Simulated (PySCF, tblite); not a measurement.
# C4H4BSe radical: geometry, infrared bands and EPR parameters

Wanted: the infrared bands and EPR parameters of C4H4BSe radical (`Bc1[c]cc[se]1`), by calculation.

The runs use tblite 0.8.0 and PySCF 2.14.0, with density-fitted response routines of our own; the level of theory stands in each step. All values are computed, except where a source is named. Atoms are numbered from 0 throughout.

**1. The starting structure**

10 atoms, charge 0, multiplicity 2; geometry from: force field or distance geometry start.

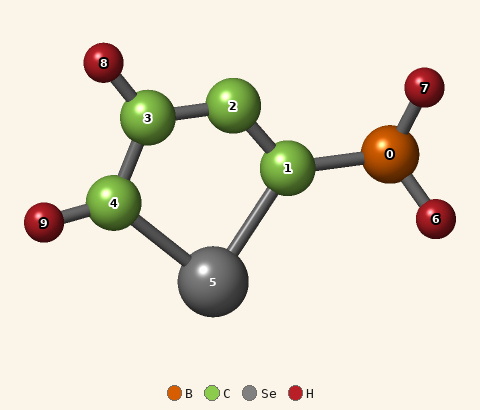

The starting geometry (boron orange, carbon green, selenium grey, hydrogen red), atoms numbered.

**2. Geometry optimisation with GFN2-xTB**

What the job is given:

```
{"job": {"kind": "relax", "xc": "GFN2-xTB", "basis": "xTB"}, "charge": 0, "multiplicity": 2}
B      2.358800    -0.030300    -0.173300
C      0.769700    -0.133400    -0.152300
C     -0.055900     0.849500     0.108400
C     -1.379300     0.757100     0.119000
C     -1.946000    -0.477900    -0.116000
Se    -0.428800    -1.747600    -0.458900
H      2.941600    -1.048200     0.035600
H      2.829000     0.919700     0.402100
H     -2.049500     1.615900     0.343800
H     -3.030700    -0.700200    -0.130900
```

On the command line:

```bash
$ OMP_NUM_THREADS=1 python probes_run.py task.json out
```

The driver reads the jobs from task.json and runs them one after another.

Output:

```text
step      E/eV     max force
  0    -403.90234    4.484
  1    -404.22704    1.879
  2    -404.38118    1.326
  3    -404.53895    0.901
  4    -404.57595    0.562
  5    -404.61329    0.556
  6    -404.62254    0.298
  7    -404.63097    0.280
  8    -404.63753    0.314
  9    -404.64561    0.388
 10    -404.65279    0.309
 11    -404.65921    0.213
 12    -404.66509    0.272
 13    -404.67212    0.357
 14    -404.67955    0.298
 15    -404.68515    0.197
 16    -404.68886    0.177
 17    -404.69135    0.140
 18    -404.69385    0.137
 19    -404.69645    0.150
 20    -404.69879    0.141
 21    -404.70024    0.087
 22    -404.70092    0.061
 23    -404.70126    0.046
 24    -404.70150    0.043
 25    -404.70181    0.060
 26    -404.70217    0.062
 27    -404.70240    0.037
 28    -404.70248    0.017
 29    -404.70250    0.016
 30    -404.70253    0.017
 31    -404.70257    0.018
 32    -404.70261    0.013
 33    -404.70263    0.016
 34    -404.70266    0.017
 35    -404.70271    0.024
 36    -404.70278    0.031
 37    -404.70285    0.026
 38    -404.70289    0.012
 39    -404.70290    0.006
```

Along the way: (not every step is listed)

```
step  energy from step 0 (eV)  largest force (eV/Å)
   0                   0.0000                4.4845
   1                  -0.3247                1.8792
   2                  -0.4788                1.3260
   3                  -0.6366                0.9008
   4                  -0.6736                0.5619
   5                  -0.7110                0.5557
   6                  -0.7202                0.2978
   7                  -0.7286                0.2797
   8                  -0.7352                0.3144
  10                  -0.7505                0.3090
  12                  -0.7628                0.2720
  14                  -0.7772                0.2985
  16                  -0.7865                0.1766
  18                  -0.7915                0.1372
  20                  -0.7964                0.1409
  22                  -0.7986                0.0606
  24                  -0.7992                0.0425
  26                  -0.7998                0.0624
  28                  -0.8001                0.0170
  30                  -0.8002                0.0171
  32                  -0.8003                0.0133
  34                  -0.8003                0.0173
  35                  -0.8004                0.0242
  36                  -0.8004                0.0313
  37                  -0.8005                0.0255
  38                  -0.8006                0.0124
  39                  -0.8006                0.0062
```

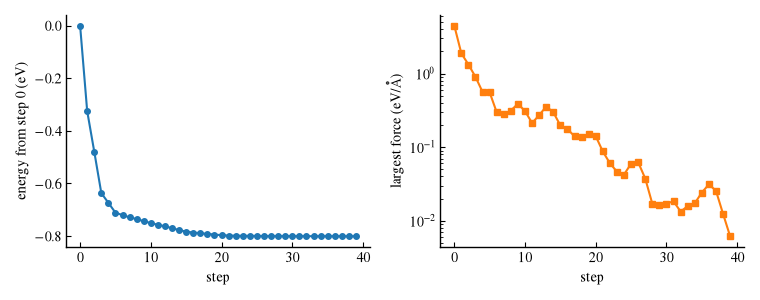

Energy and force, step by step.

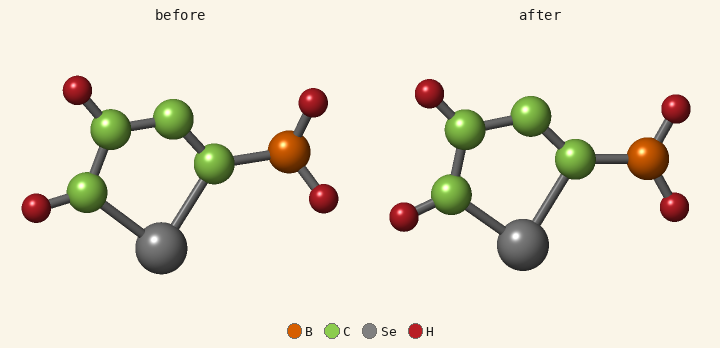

The geometry before (left) and after (right).

Close pairs (by a distance rule), those that changed most:

```
  bond  before (Å)  after (Å)  change (Å)
C4–Se5       2.008      1.859      -0.149
 B0–C1       1.593      1.513      -0.080
 C2–C3       1.327      1.392      +0.065
 B0–H7       1.206      1.169      -0.037
 C3–H8       1.112      1.076      -0.036
 C4–H9       1.107      1.078      -0.030
 B0–H6       1.191      1.169      -0.022
C1–Se5       2.034      2.053      +0.020
```

The end geometry stands in the next job.

**3. Infrared spectrum with GFN2-xTB**

What the job is given:

```
{"job": {"kind": "ir", "xc": "GFN2-xTB", "basis": "xTB"}, "charge": 0, "multiplicity": 2}
B      2.297109    -0.118332     0.023834
C      0.789358     0.006882     0.016321
C     -0.096045     0.961794     0.194849
C     -1.478419     0.813655     0.133695
C     -1.830407    -0.477948    -0.141022
Se    -0.389625    -1.633956    -0.349536
H      2.804146    -1.153714    -0.170514
H      2.936648     0.838534     0.227609
H     -2.184563     1.612062     0.281019
H     -2.839319    -0.844325    -0.238783
```

Output:

```text
mode    cm-1     km/mol
  1     158.3      0.69
  2     180.3      6.75
  3     255.2      0.13
  4     266.6     10.53
  5     363.8      1.22
  6     409.0      4.13
  7     503.7      0.98
  8     608.2     33.88
  9     729.4     16.55
 10     746.3      1.92
 11     805.6    146.47
 12     823.4      1.48
 13     824.8     12.66
 14     904.5     30.39
 15    1057.3      1.50
 16    1130.1      2.44
 17    1193.1     64.89
 18    1306.0     21.75
 19    1388.1     29.58
 20    1623.5    191.95
 21    2637.1    126.27
 22    2676.1    101.67
 23    3082.7      9.93
 24    3115.2     15.01
```

The strongest bands and the atoms that carry them (share of the mass-weighted mode):

| cm⁻¹ | km/mol | atoms |
| --- | --- | --- |
| 608 | 33.9 | C4 40 %, C3 20 %, C2 17 % |
| 806 | 146.5 | H6 36 %, H7 34 %, B0 27 % |
| 904 | 30.4 | B0 26 %, C2 24 %, C1 19 %, H7 18 % |
| 1193 | 64.9 | H6 25 %, H7 23 %, B0 20 %, H8 17 % |
| 1388 | 29.6 | C3 53 %, C4 40 % |
| 1624 | 191.9 | C1 47 %, C2 45 % |
| 2637 | 126.3 | H6 51 %, H7 45 % |
| 2676 | 101.7 | H7 47 %, H6 41 %, B0 11 % |

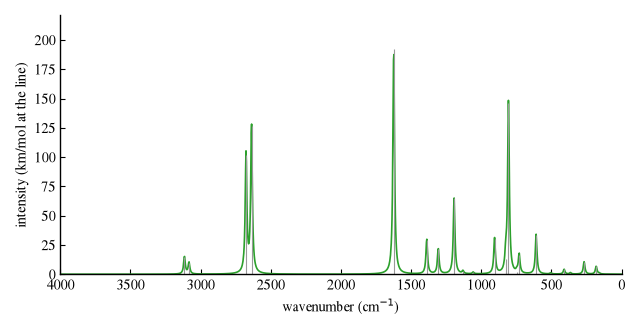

The infrared spectrum from these modes, unscaled. Lines are broadened to a width of 14 cm⁻¹ (Lorentzian).

**4. EPR parameters: B3LYP/def2-TZVP-core+pcH-1**

Settings changed since step 3:

```diff
@@ -1,2 +1,2 @@
-{"job": {"kind": "ir", "xc": "GFN2-xTB", "basis": "xTB"}, "charge": 0, "multiplicity": 2}
+{"job": {"kind": "epr", "basis": "pcH-1"}, "charge": 0, "multiplicity": 2}
 B      2.297109    -0.118332     0.023834
```

Level: UKS B3LYP, def2-TZVP-core on Se, pcH-1 on B C H, non-relativistic, mean-field spin-orbit, GIAO.

Output:

```text
UKS, coarse grid
  cycle   1  E = -2581.11310906  |g| = 1.48e+00
  cycle   2  E = -2581.02628627  |g| = 7.76e-01
  cycle   3  E = -2580.95336365  |g| = 6.76e-01
  cycle   4  E = -2581.16321240  |g| = 1.92e-01
  cycle   5  E = -2581.18646817  |g| = 4.76e-02
  cycle   6  E = -2581.18723561  |g| = 3.02e-02
  cycle   7  E = -2581.18767980  |g| = 9.41e-03
  cycle   8  E = -2581.18773179  |g| = 2.92e-03
  cycle   9  E = -2581.18773918  |g| = 1.83e-03
  cycle  10  E = -2581.18774176  |g| = 6.58e-04
UKS, final grid
  cycle   1  E = -2581.18775156  |g| = 5.47e-04
  cycle   2  E = -2581.18775160  |g| = 8.22e-04
  cycle   3  E = -2581.18775196  |g| = 2.09e-04
  cycle   4  E = -2581.18775202  |g| = 1.80e-04
  cycle   5  E = -2581.18775210  |g| = 6.36e-05
  cycle   6  E = -2581.18775211  |g| = 2.76e-05
E = -2581.18775211 Eh   <S^2> = 0.7615 (exact 0.7500)
g shifts (ppm)      1          2          3
  rmc          -188       -188       -188
  gc             38         36         18
  oz_so       -5153      -1090       3861
  total       -5300      -1243       3693
hyperfine (MHz)  atom isotope    a_iso     a_fc   dipolar eigenvalues
    0   11B      19.78      19.75     -2.69     -0.59      3.28
    1   13C      88.19      88.35     -9.31     -6.51     15.81
    2   13C     320.42     323.13    -73.42    -57.61    131.03
    3   13C      51.39      51.11     -9.01     -2.09     11.09
    4   13C      70.53      70.54     -3.39      0.49      2.90
    5  77Se      17.43      17.56   -120.42   -113.04    233.46
    6    1H      -1.22      -1.20     -1.58     -0.58      2.16
    7    1H      -5.89      -5.88     -2.59     -2.26      4.85
    8    1H      21.13      21.16     -5.86     -4.58     10.44
    9    1H       3.69       3.60     -3.15     -0.95      4.10
```

It took 1.9 min on 1 thread of Arm Neoverse V2, shared host; peak memory 1.1 GiB.

Principal g values 1.99702, 2.00108, 2.00601; g(iso) = 2.00137, against 2.00232 for a free electron.

Mean a(iso) over the nuclei that a row names, and the largest dipolar term of the row (other rows stand at the frozen geometry):

| nuclei | isotope | a(iso) (MHz) | a(iso) (G, at g = 2.0023) | largest dipolar term (MHz) |
| --- | --- | --- | --- | --- |
| C2 | 13C | 320.4 | 114.3 | 131.0 |
| C1 | 13C | 88.2 | 31.5 | 15.8 |
| C4 | 13C | 70.5 | 25.2 | -3.4 |
| C3 | 13C | 51.4 | 18.3 | 11.1 |
| H8 | 1H | 21.1 | 7.5 | 10.4 |
| B0 | 11B | 19.8 | 7.1 | 3.3 |
| Se5 | 77Se | 17.4 | 6.2 | 233.5 |
| H9 | 1H | 3.7 | 1.3 | 4.1 |
| H6, H7 | 1H | -3.6 | -1.3 | 4.8 |

Mulliken spin populations:

```
atom  value (e)
  B0       0.00
  C1      -0.14
  C2       0.89
  C3      -0.05
  C4       0.05
 Se5       0.23
  H6       0.00
  H7       0.00
  H8       0.01
  H9       0.00
```

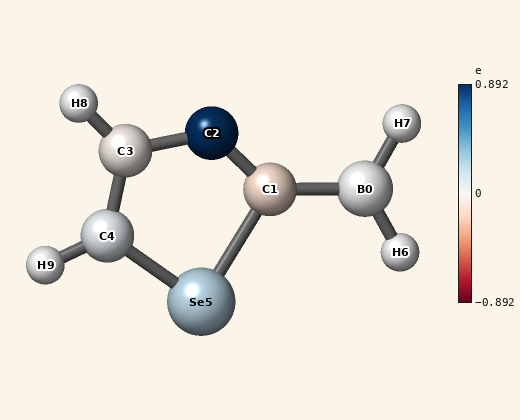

Mulliken spin populations, as colours on the atoms.

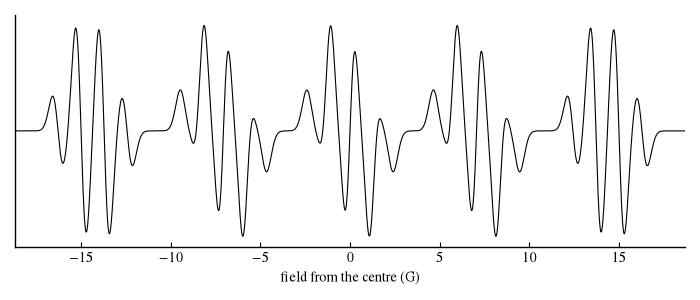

First-order isotropic spectrum (first derivative, main isotopes with spin only, couplings over 0.8 MHz, Gaussian width 0.3 G; couplings of the frozen geometry, rotation of groups not averaged beyond the rows shown).

The fields below are evaluated on a grid from the run's orbitals.

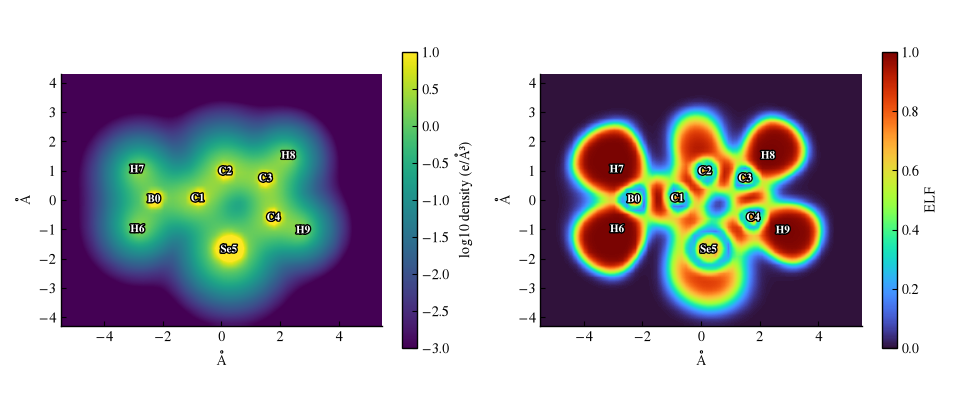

Density (left) and ELF (right) in a plane through or near 10 of the atoms.

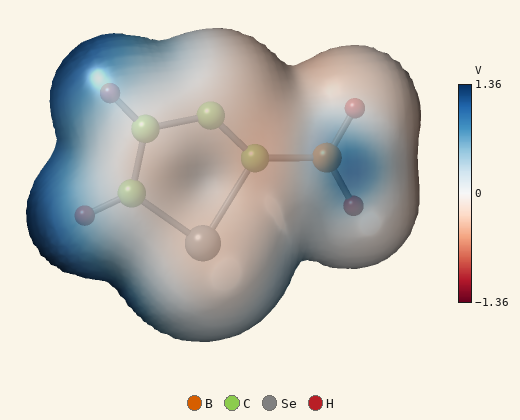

Electrostatic potential on the surface of density 0.002 e/bohr³; red is low, blue high. It runs from -0.39 V near C1 to 1.36 V near H9.

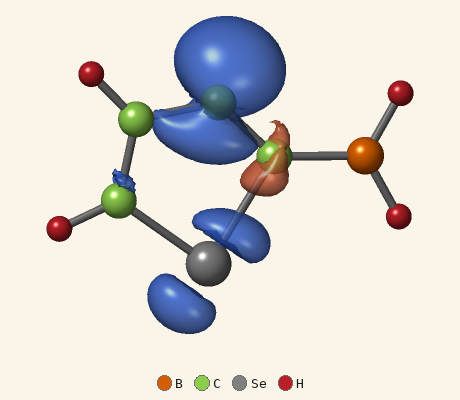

Spin density at ±0.04 e/Å³ (alpha excess blue, beta excess red).

**5. What came out**

```
                                                                  quantity                  value
                                 strongest single infrared mode (GFN2-xTB)  1624 cm⁻¹, 192 km/mol
                                              zero-point energy (GFN2-xTB)          38.3 kcal/mol
                                                            g(iso) (B3LYP)                2.00137
                                                                      ⟨S²⟩     0.762 (exact 0.75)
                                        largest a(iso) (averaged by class)   13C on C2, 320.4 MHz
potential on the surface of density 0.002 e/bohr³, 1st and 99th percentile     -0.39 V and 1.36 V
```

What this shows: The optimisation took 39 steps and gained 0.801 eV; among the close pairs (by a distance rule), C4–Se5 changed most, from 2.008 to 1.859 Å. No mode is imaginary among the 24: a minimum at this level. The strongest single mode, at 1624 cm⁻¹, moves mainly C1 and C2. Unscaled tight-binding wavenumbers are off by several per cent, some by more. Its intensities can rank the bands wrongly. C2 carries the largest spin population, 0.89 e. The isotropic g lies 0.9 ppt below the free-electron value. The hyperfine terms hold no scalar relativity, which the heavier nuclei need. The conformer search found further structures of the same energy, which may be mirror or relabelled copies of this one.
